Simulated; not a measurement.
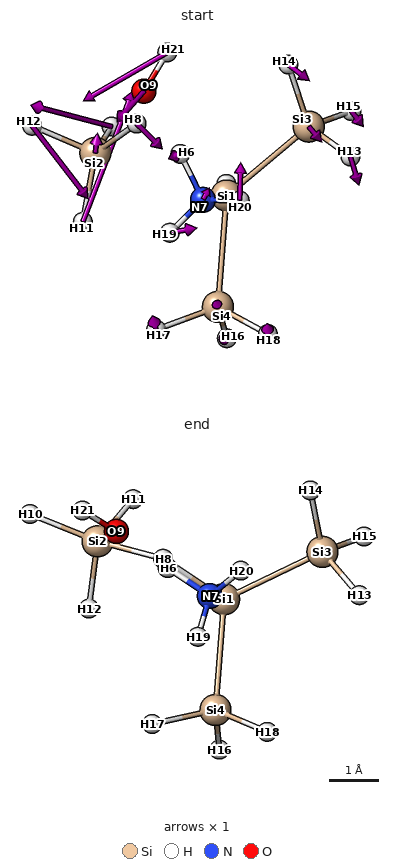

The structure of Si4NH15O before (top) and after (bottom) a constrained relaxation, at one scale. The purple arrows give the displacements, at their true length.

Style: ball-and-stick. Shown at a tilt.

The reaction that was planned forms Si1–N7, H6–O9, Si2–H8 and breaks Si1–Si2, H6–N7, H8–O9 (atoms numbered from 1 in input order).

These are results of RKS PBE0-D4/def2-SVP, not measurements. Settings: held fixed: the distance between atoms 1 (Si) and 7 (N), the distance between atoms 6 (H) and 9 (O), the distance between atoms 2 (Si) and 8 (H), the distance between atoms 1 (Si) and 2 (Si), the distance between atoms 6 (H) and 7 (N), the distance between atoms 8 (H) and 9 (O), counting from 1; force threshold 0.04 eV/Å; at most 150 steps.

> What changed between the two?

After 29 geometry steps the energy has fallen by 174.9 kJ/mol. The largest force component left free by the constraints goes from 0.58 to 0.034 eV/Å. The forces were under the threshold at step 26 (counted from 0), but the run went on from there. The largest move after the best rigid fit is that of an H atom, 2.99 Å. By element the largest moves are H 2.99 Å, O 1.09 Å, Si 0.46 Å, N 0.30 Å. Some distances before and after: O–Si 2.963 → 1.725 Å, H–Si 2.492 → 1.582 Å, H–Si 1.466 → 1.515 Å, H–Si 1.470 → 1.499 Å. New bonds form, among them: H–Si (2.49 → 1.58 Å), O–Si (2.96 → 1.72 Å). Bond angles that change, for instance: H–Si–H 114.4° → 148.7°, H–Si–H 124.4° → 91.1°, Si–Si–Si 130.8° → 116.1°.

Run time: the PBE0-D4/def2-SVP run behind this (21 atoms in its input) needed 45 s of wall time on one NVIDIA H100 GPU, with 4 threads of AMD EPYC 7R13. Command: `dft run in.yaml --threads 4 --pin off --events-out ev --progress --plain --max-ram 46080MiB --backend cuda --devices 0, --max-vram 37GiB`. The host and GPU were shared with other jobs. The program was a development build.
